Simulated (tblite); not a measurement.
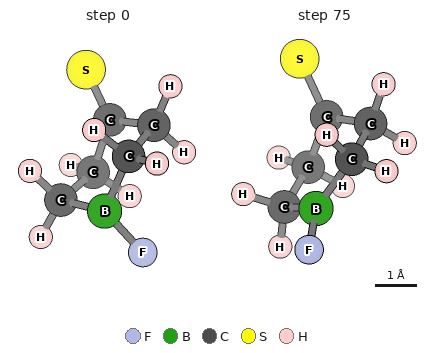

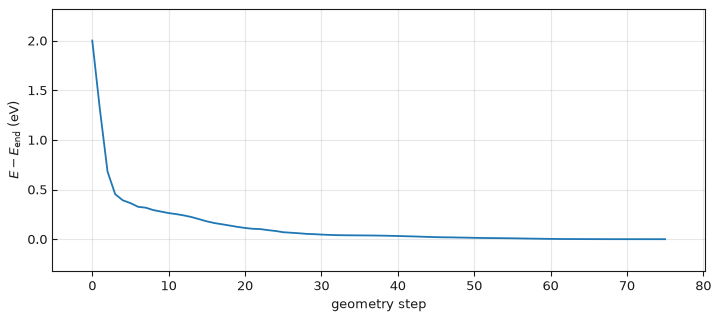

First and last geometry of a relaxation of C₅H₈BFS, with the history of the run. The picture is a ball-and-stick view, seen from a free direction.

Method: tblite 0.8.0, GFN2-xTB geometry optimisation, gas phase. 

### Read the history and describe the run.

It converged. Over 75 geometry steps the energy falls by 2.002 eV. The F atom moves most after the best rigid fit: 1.74 Å. Largest moves by element: F 1.74 Å, H 0.68 Å, C 0.29 Å, S 0.28 Å, B 0.16 Å. Some distances before and after: C–S 1.426 → 1.623 Å, B–F 1.434 → 1.322 Å, C–H 1.124 → 1.095 Å, B–C 1.607 → 1.581 Å. Bond angles that change, for instance: B–C–C 103.2° → 113.6°, C–B–C 112.4° → 120.7°, C–C–C 103.5° → 110.8°. Among other motions, torsion angles change about C–C by about 25°.

The GFN2-xTB geometry optimisation behind this (16 atoms in its input) took 0.83 s of wall time on one thread of Arm Neoverse N1, with a peak memory of 0.18 GiB. The host was shared with other jobs, which can slow a run.
